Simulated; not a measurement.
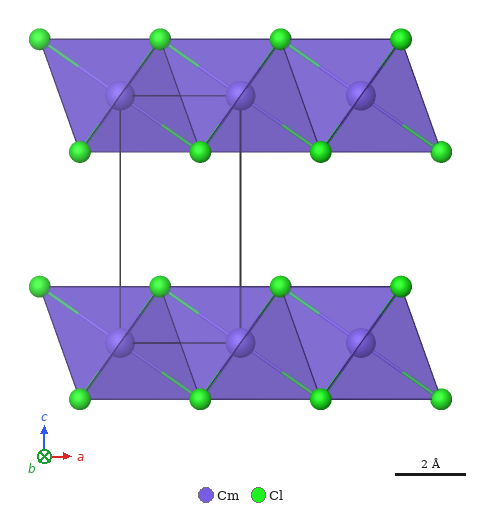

Starting structure of a crystal of CmCl2 (built on the CdI2 type). The picture is a polyhedral view of the cell of the calculation, repeated 2 × 1 × 1 with one cell outlined, seen along the b axis.

The calculation used DFT PBE, scalar-relativistic, plane waves, PAW.

Input
```yaml
crystal:
  lattice:
    - [3.98760619, 0.0, 0.0]
    - [-1.993803095, 3.4533682609, 0.0]
    - [0.0, 0.0, 7.0913764808]
  atoms:
    - { symbol: Cm, position: [0.0, 0.0, 0.0], spin: 6.81 }
    - { symbol: Cl, position: [0.3333333333, 0.6666666667, 0.2277074161] }
    - { symbol: Cl, position: [0.6666666667, 0.3333333333, 0.7722925839] }
basis:
  ecutwfc: 420
  ecutrho_ratio: 4
kpoints:
  mp_grid: { grid: [10, 10, 6] }
hamiltonian:
  xc: pbe
scf:
  occupations: { method: gaussian, width: 0.05 }
  lower_state_search: "off"
output:
  forces: true
  stress: true
  eigenvalues: true
  populations: true
magnetization:
  spin_polarized: true
relax:
  f_tol: 0.01
  max_steps: 40
  cell: { stress_tol: 0.1, fix: [volume] }
checkpoint:
  read: start.run
  write: ck
  compress: false
  write_wavefunctions: false
  write_every: 100000
```

What does the optimiser find from here?

Answer. The energy falls by 0.4 meV per atom in 2 accepted moves (3 points after the start). Largest force component: 0.058 eV/Å at the start, 0.0089 eV/Å at the end. The pressure goes from 0.06 to −0.14 GPa. The SCF was repeated once at an unchanged geometry on a basis and grid sized afresh for the cell, which shifted the energy by less than 0.05 meV per atom at most. The largest moves relative to the cell, 0.010 Å, are those of Cl2 and Cl3. Cl2 goes along +c. Cm stays in place. The drawn cell changes at constant volume: a = b 3.988 → 3.975 Å (−0.3 %), c 7.091 → 7.135 Å (+0.6 %). Some distances before and after: Cm1–Cl2 2.812 → 2.818 Å. The space group stays P-3m1 (No. 164). The run may lie on a higher electronic state than the lowest, so the end point isn't shown to be the ground-state structure.

The structure at the end:

```
Cm Cl
1.0
     3.97546    0.00000    0.00000
    -1.98773    3.44285    0.00000
     0.00000    0.00000    7.13477
Cm Cl
1 2
Direct
  0.00000 0.00000 0.00000
  0.33333 0.66667 0.22906
  0.66667 0.33333 0.77094
```

Time and hardware: the PBE fixed-volume relaxation behind this (3 atoms in its input) needed 31 s on 2 threads (processor not recorded). The program was a development build.
